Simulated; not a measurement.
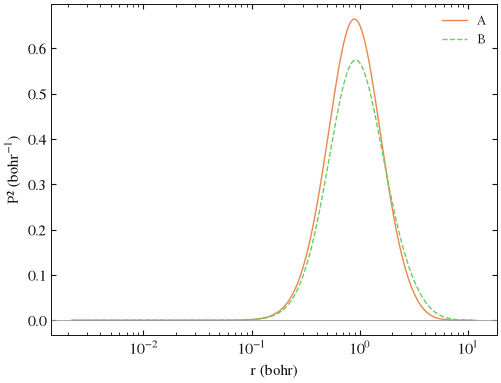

Atomic vanadium (V) was computed in two configurations: [Ar] 3d3 4s2 (open shells shared over both j by 2j + 1); [Ar] 3d4 4s1 (open shells shared over both j by 2j + 1). Method: Dirac Kohn-Sham, PBE, spin-unpolarised, spherical densities, finite nucleus; computed with the in-house radial solver.

The plot shows P² of the 3d3/2 orbital in both runs (large components where relativistic).

Which curve belongs to which run?

Answer. A is [Ar] 3d3 4s2 (open shells shared over both j by 2j + 1) (⟨r⟩ = 1.45 bohr, eigenvalue −5.20 eV); B is [Ar] 3d4 4s1 (open shells shared over both j by 2j + 1) (⟨r⟩ = 1.69 bohr, eigenvalue −2.46 eV). The orbital is smaller where the other electrons screen the nucleus less.

Cost: of two timed runs behind this, the shorter took 0.1 s of wall time and the longer 0.11 s, on one thread (processor not recorded).
